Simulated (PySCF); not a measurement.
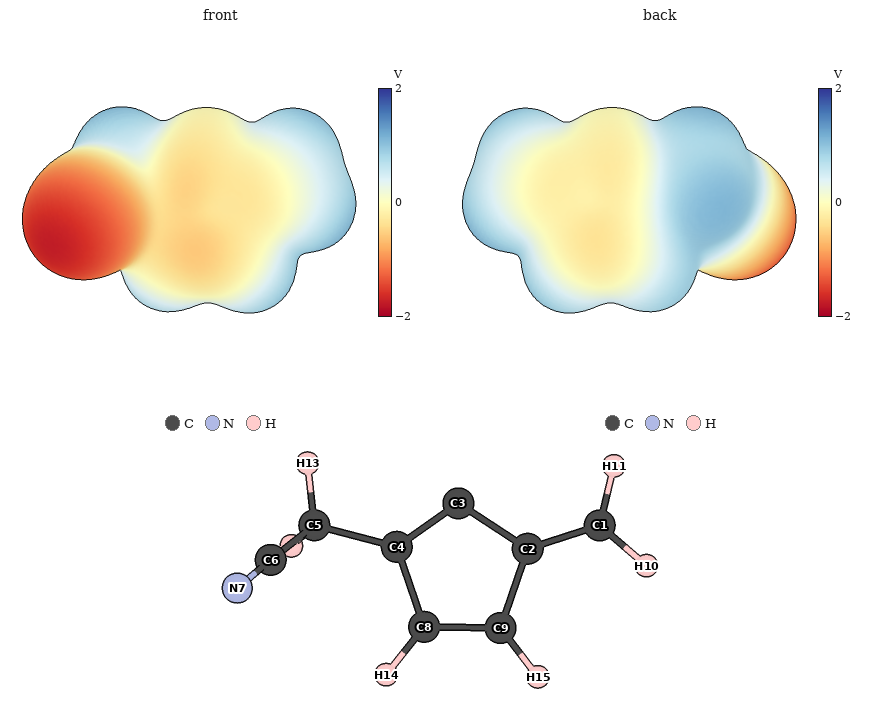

The picture shows: C₈H₆N (doublet). The electrostatic potential painted on the density surface at 0.001 e/bohr³, seen from the front and from behind; the colour scale runs from red (negative) to blue (positive). The bare structure is drawn below in the same view.

Geometry: GFN2-xTB.

The calculation used UKS B3LYP, pcH-1 on C H N, non-relativistic, mean-field spin-orbit, GIAO in PySCF 2.14.0, density-fitted response routines.

```xyz
15

C    -2.8119    0.9546    0.1618
C    -1.6003    0.4208    0.0111
C    -0.4573    0.4957    0.8989
C     0.5847   -0.1815    0.4194
C     1.9527   -0.3865    0.9873
C     2.9407    0.1754    0.0972
N     3.7065    0.6200   -0.6251
C     0.1569   -0.7406   -0.8818
C    -1.1179   -0.3917   -1.1195
H    -3.5795    0.8165   -0.5813
H    -3.0686    1.5417    1.0273
H     2.1613   -1.4568    1.0991
H     2.0383    0.0964    1.9643
H     0.8111   -1.3236   -1.5060
H    -1.7209   -0.6324   -1.9745
```

Q: Where is the surface potential most negative and most positive?

A: The most negative region (about −1.7 V) lies over N7, the most positive (about +1.1 V) over H10, H12 and H13. N7 is a likely acceptor of a hydrogen bond.

The PySCF run behind this (15 atoms in its input) took 90 s of wall time on one thread of Arm Neoverse V1, with a peak memory of 1.1 GiB. The host was shared with other jobs.
